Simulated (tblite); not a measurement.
# C4H7NSSi: relaxed scan

- system: C4H7NSSi, SMILES C=CC[Si@H](S)C#N
- method: GFN2-xTB relaxed scan under a harmonic restraint, gas phase (tblite 0.8.0)

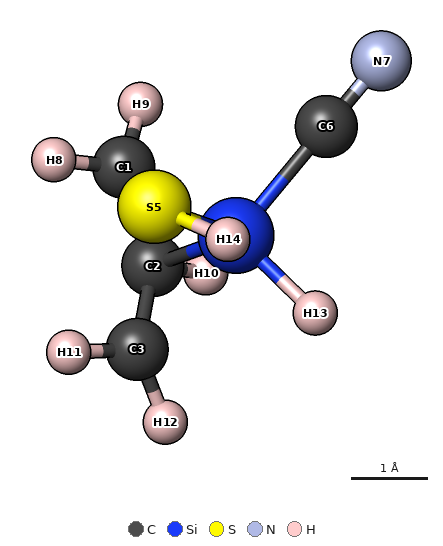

The structure as given in the input (ball-and-stick view, seen at a tilt; atoms are numbered from 1 in the order of the input). Bond lengths as drawn: C–C 1.40 to 1.41 Å, C–H 1.08 Å, C–N 1.15 Å, C–Si 1.89 to 2.07 Å, H–S 1.32 Å, H–Si 1.49 Å and S–Si 2.15 Å.

**Input**
```
{"job": {"xc": "GFN2-xTB", "basis": "xTB", "coordinate": [["d", [3, 2], 1], ["d", [3, 0], -1]], "kind": "drive"}, "charge": 0, "multiplicity": 1}
C      1.148466     0.803898     0.547886
C      1.284159    -0.540175     0.139705
C      0.891700    -0.943406    -1.140214
Si    -0.743302    -0.119488     0.033500
S     -1.381952     1.446105    -1.295984
C     -1.411786     0.233435     1.769068
N     -1.815965     0.440045     2.821476
H      1.359685     1.573307    -0.180100
H      1.421839     1.061197     1.558609
H      1.422869    -1.297447     0.898812
H      1.069843    -0.274892    -1.967680
H      0.944638    -1.991091    -1.387314
H     -1.574028    -1.325185    -0.221672
H     -2.582654     0.933070    -1.492550
```

The first line tells a small driver script what to run in tblite; the rest is the geometry in Å.

Launch command:
```bash
OMP_NUM_THREADS=1 python <driver script> task.json out
```

**Output**
```
point  coordinate     E/eV
  0     -0.186     -541.65150
  1     -0.413     -542.05592
  2     -0.556     -542.33975
  3     -0.699     -542.58900
  4     -0.837     -542.77914
  5     -0.980     -542.93437
  6     -1.118     -543.03082
  7     -1.259     -543.08012
```

**Summary**

```json
{"quantity": "outcome", "value": "converged"}
{"quantity": "hardware", "value": "1 CPU thread, shared host"}
{"quantity": "wall time", "value": "3.1 s"}
{"quantity": "peak memory", "value": "0.19 GiB"}
```

Hardware used: one thread of Arm Neoverse N1. The machine was shared with other jobs.
